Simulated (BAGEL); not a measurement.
# SiHSClF (SMILES F[SiH]([S])Cl) at UHF/STO-3G (density fitting with qzvpp-jkfit)

Aim: the energy change on altering one bond length of SiHSClF at UHF/STO-3G (density fitting with qzvpp-jkfit), from 2 runs. 

The results are computed with BAGEL 1.2.2.

32 further runs of the same task are left out: 1 that didn't finish, 31 set aside as unsound or not needed.

### Step 1. The molecule

The species is SiHSClF (5 atoms), meant as a doublet with charge 0. SMILES: `F[SiH]([S])Cl`. The shape is that of a PBE0-D4/def2-TZVP optimisation.

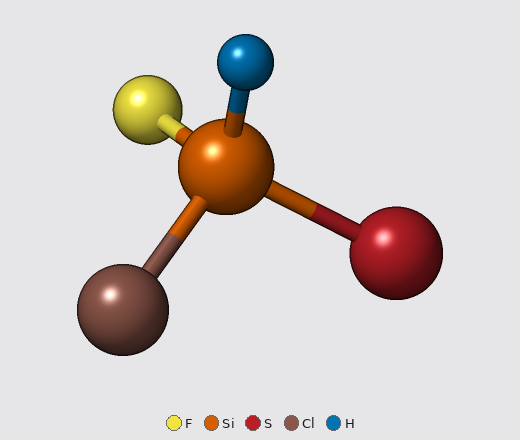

The structure, seen from a chosen angle (fluorine yellow, silicon orange, sulfur red, chlorine brown, hydrogen blue).

### Step 2. A single-point energy at UHF/STO-3G (density fitting with qzvpp-jkfit)

Contents of job.json:

```json
{ "bagel": [

{
  "title": "molecule",
  "basis": "sto-3g",
  "df_basis": "qzvpp-jkfit",
  "angstrom": true,
  "geometry": [
    { "atom": "F", "xyz": [    0.063800,   -0.754400,    1.465300 ] },
    { "atom": "Si", "xyz": [    0.139200,   -0.051800,    0.044900 ] },
    { "atom": "S", "xyz": [   -0.590500,    1.918200,    0.079800 ] },
    { "atom": "Cl", "xyz": [   -1.102000,   -1.040800,   -1.230100 ] },
    { "atom": "H", "xyz": [    1.539400,   -0.144800,   -0.401400 ] }
  ]
},
{
  "title": "uhf",
  "nopen": 1
},
{
  "title": "print",
  "file": "orbitals.molden",
  "orbitals": true
}

]}
```

Run with:

```sh
$ BAGEL_NUM_THREADS=1 BAGEL job.json > job.out
```

Standard output:

```text
* using 1 threads per process

  ===============================================================
  ===============================================================

  *** Geometry ***

  { "atom" : "F", "xyz" : [      0.120565,     -1.425609,      2.769016 ] },
  { "atom" : "Si", "xyz" : [      0.263050,     -0.097888,      0.084849 ] },
  { "atom" : "S", "xyz" : [     -1.115883,      3.624873,      0.150800 ] },
  { "atom" : "Cl", "xyz" : [     -2.082478,     -1.966827,     -2.324552 ] },
  { "atom" : "H", "xyz" : [      2.909044,     -0.273632,     -0.758536 ] },

  Number of auxiliary basis functions:      479

  Since a DF basis is specified, we compute 2- and 3-index integrals:
    o Being stored without compression. Storage requirement is 0.004 GB

  Number of basis functions:       33
  Number of electrons      :       57

    * METHOD: MOLECULE                             0.15

  *** Open-shell HF ***

  === Nuclear Repulsion ===
   269.3000733684

      * DIIS with orbital gradients will be used.

  === UHF iteration (sto-3g) ===
      0      -1231.95394350          0.02775838           0.06
      1      -1232.05142979          0.00554569           0.06
      2      -1232.05549399          0.00138305           0.07
      3      -1232.05585845          0.00049169           0.07
      4      -1232.05596607          0.00013143           0.06
      5      -1232.05598472          0.00006317           0.06
      6      -1232.05598997          0.00002701           0.06
      7      -1232.05599085          0.00001851           0.06
      8      -1232.05599117          0.00001831           0.07
      9      -1232.05599176          0.00001811           0.07
     10      -1232.05599492          0.00001706           0.07
     11      -1232.05600596          0.00001281           0.06
     12      -1232.05601256          0.00000932           0.06
     13      -1232.05601611          0.00000426           0.06
     14      -1232.05601683          0.00000301           0.07
     15      -1232.05601684          0.00000315           0.07
     16      -1232.05601686          0.00000088           0.07
     17      -1232.05601686          0.00000028           0.06
     18      -1232.05601686          0.00000009           0.06
     19      -1232.05601686          0.00000003           0.06
     20      -1232.05601686          0.00000002           0.06
     21      -1232.05601686          0.00000001           0.07
     22      -1232.05601686          0.00000001           0.07
    * SCF iteration converged.

    * S^2 (UHF) is 0.7533

    * Permanent dipole moment:
           (   -0.766892,    -0.527764,    -0.354735) a.u.

    * METHOD: UHF                                  1.60

    * METHOD: PRINT                                0.01

  ===============================================================
```

Wall time 3.6 s (1 thread of AMD EPYC 7R13 (Zen 3), shared host); peak memory 0.08 GiB.

### Step 3. The distorted shape at the same level

Contents of input.json:

```json
{ "bagel" : [

{
  "title" : "molecule",
  "basis" : "sto-3g",
  "df_basis" : "qzvpp-jkfit",
  "angstrom" : true,
  "geometry" : [
    { "atom" : "F", "xyz" : [      -1.056376,      -0.679999,       1.822345 ] },
    { "atom" : "Si", "xyz" : [      -0.980976,       0.022601,       0.401945 ] },
    { "atom" : "S", "xyz" : [      -1.710676,       1.992601,       0.436845 ] },
    { "atom" : "Cl", "xyz" : [      -2.222176,      -0.966399,      -0.873055 ] },
    { "atom" : "H", "xyz" : [       1.539400,      -0.144800,      -0.401400 ] }
  ]
},

{
  "title" : "uhf",
  "nopen" : 1
},

{
  "title" : "print",
  "file" : "orbitals.molden",
  "orbitals" : true
}

]}
```

Run with:

```sh
$ BAGEL_NUM_THREADS=1 BAGEL input.json > input.out
```

Standard output:

```text
* using 1 threads per process

  ===============================================================
  ===============================================================

  *** Geometry ***

  { "atom" : "F", "xyz" : [     -1.996261,     -1.285012,      3.443733 ] },
  { "atom" : "Si", "xyz" : [     -1.853776,      0.042710,      0.759566 ] },
  { "atom" : "S", "xyz" : [     -3.232709,      3.765470,      0.825517 ] },
  { "atom" : "Cl", "xyz" : [     -4.199304,     -1.826229,     -1.649835 ] },
  { "atom" : "H", "xyz" : [      2.909044,     -0.273632,     -0.758536 ] },

  Number of auxiliary basis functions:      479

  Since a DF basis is specified, we compute 2- and 3-index integrals:
    o Being stored without compression. Storage requirement is 0.004 GB

  Number of basis functions:       33
  Number of electrons      :       57

    * METHOD: MOLECULE                             0.23

  *** Open-shell HF ***

  === Nuclear Repulsion ===
   265.0383954744

      * DIIS with orbital gradients will be used.

  === UHF iteration (sto-3g) ===
      0      -1231.60667107          0.03844848           0.06
      1      -1231.76928644          0.02634547           0.06
      2      -1231.84377755          0.01414292           0.05
      3      -1231.88153932          0.00143046           0.05
      4      -1231.89615301          0.00142368           0.05
      5      -1231.90113128          0.00143003           0.05
      6      -1231.90791045          0.00122697           0.06
      7      -1231.91386562          0.00059233           0.07
      8      -1231.91393863          0.00040238           0.08
      9      -1231.91422555          0.00008512           0.07
     10      -1231.91423332          0.00003178           0.07
     11      -1231.91423560          0.00001043           0.07
     12      -1231.91423584          0.00000503           0.08
     13      -1231.91423589          0.00000393           0.07
     14      -1231.91423593          0.00000346           0.08
     15      -1231.91423595          0.00000332           0.08
     16      -1231.91423599          0.00000302           0.08
     17      -1231.91423608          0.00000226           0.08
     18      -1231.91423617          0.00000098           0.07
     19      -1231.91423619          0.00000048           0.07
     20      -1231.91423619          0.00000023           0.06
     21      -1231.91423619          0.00000009           0.06
     22      -1231.91423619          0.00000005           0.07
     23      -1231.91423619          0.00000003           0.06
     24      -1231.91423619          0.00000001           0.06
     25      -1231.91423619          0.00000001           0.06
     26      -1231.91423619          0.00000001           0.06
    * SCF iteration converged.

    * S^2 (UHF) is 1.5535

    * Permanent dipole moment:
           (   -0.897985,    -0.449841,    -0.400200) a.u.

    * METHOD: UHF                                  1.89

    * METHOD: PRINT                                0.01

  ===============================================================
```

Wall time 3.9 s (1 thread of AMD EPYC 7R13 (Zen 3), shared host); peak memory 0.08 GiB.

### Step 4. Summary of results

At UHF/STO-3G (density fitting with qzvpp-jkfit):

| quantity | value |
| --- | --- |
| first shape: total energy | -1232.05602 Eh |
| first shape: dipole moment | 2.53 D |
| first shape: ⟨S²⟩ | 0.753 |
| distorted shape: total energy | -1231.91424 Eh |
| distorted shape: dipole moment | 2.75 D |
| distorted shape: ⟨S²⟩ | 1.554 |
| energy change with the Si2–H5 bond stretched from 1.473 to 2.651 Å | 3.858 eV |

**Reading.** With the Si2–H5 bond stretched from 1.473 to 2.651 Å the energy rises by 3.86 eV (372 kJ/mol). The first shape isn't relaxed at this level, so the change isn't measured from a minimum. The minimal basis adds a large error of its own. ⟨S²⟩ (distorted shape) is 1.55 where a pure doublet has 0.75: the reference is spin-contaminated.
